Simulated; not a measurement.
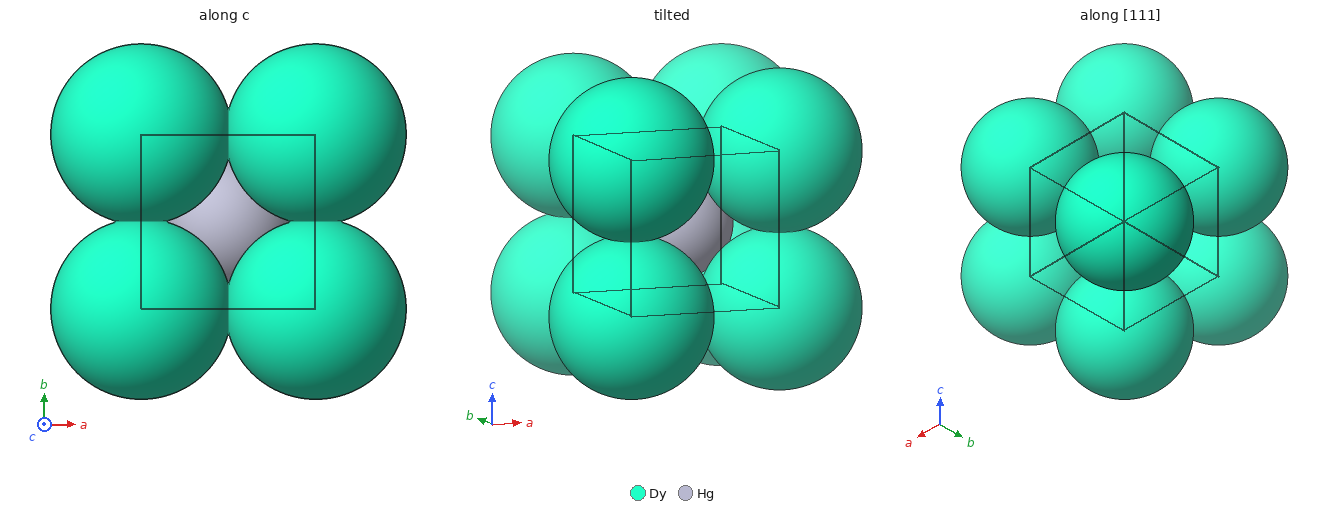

Space-filling drawing of the structure, looking along the c axis, slightly off an axis and along [111]. Thin lines show the conventional unit cell, with boundary atoms drawn in all their periodic places.

Edges and angles: a = 3.68 Å, b = 3.68 Å, c = 3.68 Å, α = 90.00°, β = 90.00°, γ = 90.00°.

Question: Find the formula by counting the atoms in the cell.

Answer: DyHg. The cell holds 1 Dy, 1 Hg, counting shared atoms by their share.

Question: Determine the space group.

Answer: Pm-3m (No. 221), with Dy on 1a and Hg on 1b.

Question: Identify the structure type.

Answer: Caesium chloride (CsCl, B2) type.

Starting structure: a structure type known for this compound. Earlier steps of the study, as a rule a relaxation of our own, may have changed the cell and positions, so they can lie some per cent off the listed ones. A calculation with the program used it as input.

The PBEsol+U single point behind this (2 atoms in its input) took 4.5 s (wall time) on 4 threads of Arm Neoverse V1, with a peak memory of 0.52 GiB. The host was shared with other jobs. The program was a development build.
